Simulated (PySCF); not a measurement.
# C$_{4}$H$_{9}$NSi: what the fields show

```
atom    x (Å)    y (Å)    z (Å)
   C   2.5100   0.2931   0.2852
   C   1.0663  -0.0340   0.3028
   N   0.2467   0.3120   1.2304
  Si  -1.1527  -0.4723   0.4514
   C  -2.5300   0.6772  -0.1455
   C   0.3232  -0.8077  -0.7469
   H   2.7815   0.8484   1.1789
   H   3.0962  -0.6239   0.2294
   H   2.7403   0.8867  -0.5994
   H  -1.6447  -1.6524   1.1571
   H  -2.1368   1.5366  -0.6790
   H  -3.0984   1.0442   0.7018
   H  -3.2163   0.1541  -0.8026
   H   0.6797  -1.8284  -0.8635
   H   0.3306  -0.3256  -1.7220
```

Geometry: GFN2-xTB.

Computed with wB97X-D/def2-SVPD, SCF density, gas phase (PySCF 2.14.0).

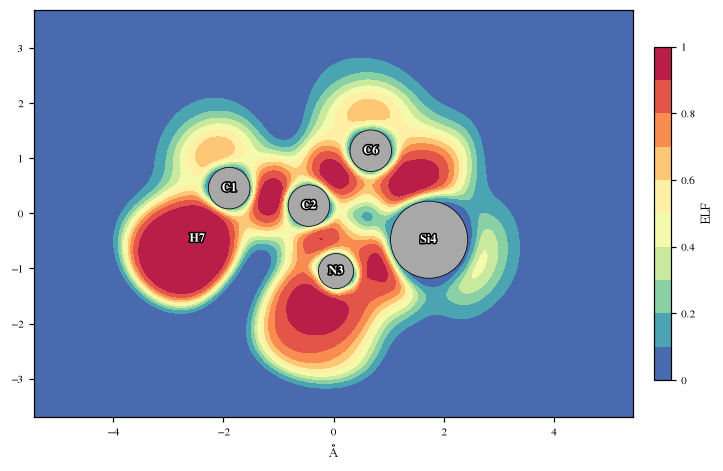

Figure 1. Electron localisation function on the plane of atoms C1, C2 and N3. Grey discs cover the atomic cores.

What do the fields say about this system?

- The section cuts through C, N, Si and H sites.
- C–N (1.29 Å): the ELF peaks at about 0.90 between the atoms; a covalent bond.
- C–C (1.48 Å): the ELF peaks at about 0.95 between the atoms (a shared electron pair).
- Si–N (1.78 Å): the ELF peaks at about 0.90 between the atoms (a shared but strongly polarised pair).
- C–H (1.09 Å): the ELF climbs to about 1 towards the hydrogen, as it does in any bond to H; an ordinary covalent bond to hydrogen.
- The ELF also peaks beside N3, away from the bonds: lone-pair regions.

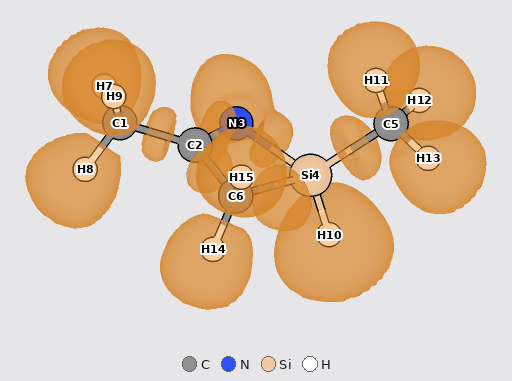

Figure 2. Isosurface of the ELF at 0.8 (orange), seen at a tilt. Core shells and regions of very low density are left out.

What do the ELF domains correspond to?

The surface consists of two regions between bonded C–C atoms (shared pairs), one region between bonded C–N atoms (shared pairs), two regions between bonded C–Si atoms (shared pairs), nine regions around hydrogen nuclei and one region on N in which the atom's valence shell and bonds are merged.

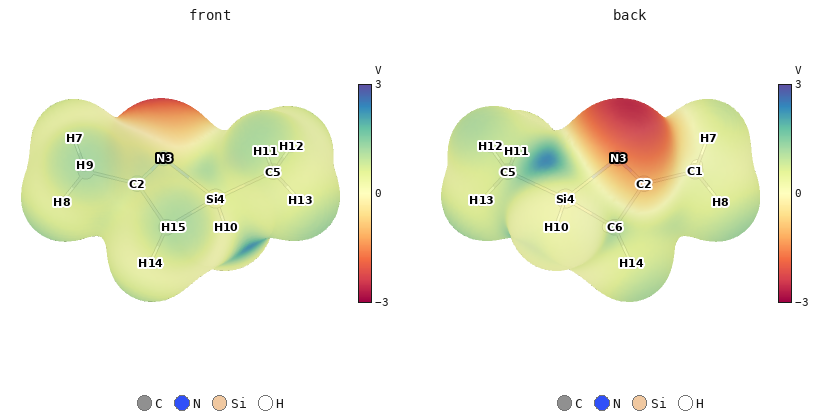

Figure 3. The molecular electrostatic potential painted on the density surface at 0.004 e/bohr³, seen from the front and from behind; red is negative and blue positive.

Which sites attract a positive test charge, and which a negative one?

A positive charge is drawn to the negative regions and a negative charge to the positive ones. The most negative region (about −2.6 V) lies over N3, the most positive (about +2.2 V) over Si4. N3 is a likely acceptor of a hydrogen bond.

What dipole moment does the calculation give?

Its dipole moment is 2.19 D.

Cost: the TDDFT wB97X-D/def2-SVPD run behind this (15 atoms in its input) took 41 s on one thread of Arm Neoverse V1, with a peak memory of 0.82 GiB. The host was shared, so the time is rough.
